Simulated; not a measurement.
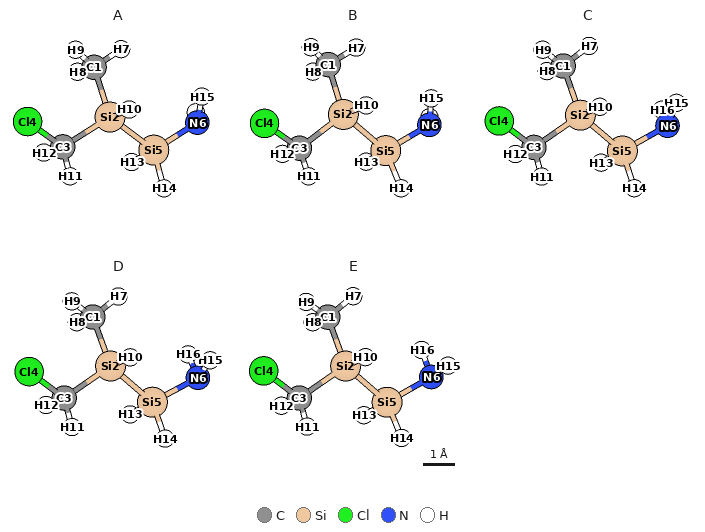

5 geometries from one relaxation of C₂H₁₀ClNSi₂, in shuffled order. The picture is a ball-and-stick view, seen at a tilt.

The run was meant to prepare an end point of a later path (inversion) calculation, from a guessed geometry; whether the relaxed structure still is that end point isn't judged here.

Theory: RKS r2SCAN-D4/STO-3G. (no spin polarisation; force threshold 0.015 eV/Å; at most 40 steps)

**Put them in the order of the run, from the start to the converged end.**

B, A, C, D, E. They are steps 0, 1, 3, 6, 12, at +67.3 kJ/mol, +17.2 kJ/mol, +6.26 kJ/mol, +1.47 kJ/mol relative to the last. The atom that moves furthest after the best rigid fit is H15 (0.77 Å). Largest moves by element: H 0.77 Å, N 0.29 Å, Cl 0.13 Å, Si 0.10 Å, C 0.07 Å. Among the contacts that change: Si5–N6 1.716 → 1.794 Å, C1–H9 1.030 → 1.096 Å, Si2–H10 1.513 → 1.449 Å, C3–H12 1.042 → 1.103 Å. Bond angles that change, for instance: C3–Si2–H10 112.3° → 106.8°, H8–C1–H9 112.9° → 107.7°, Si2–Si5–H13 113.4° → 108.9°. Among other motions, groups turn about Si5–N6 by about 55°. After 9 accepted moves (12 points after the start) the energy has fallen by 67.3 kJ/mol. Largest force component: 2.6 eV/Å at the start, 0.0082 eV/Å at the end. The line search rejected the trial steps at points 5, 8, 10 of the run, counted from 0.

Limits of the set-up: STO-3G is a minimal basis, so the numbers are rough.

Run time: the r2SCAN-D4/STO-3G relaxation behind this (16 atoms in its input) needed 1.7 min (wall time) on one thread of Intel Xeon at 2.7 GHz, with a peak memory of 0.2 GiB. Launch command: `dft run input.yaml --threads 1 --pin off --max-ram 2048MiB --backend cpu --events-out ev --progress --plain --runs-dir out`. The host was shared, so the time is rough. The program was a development build.
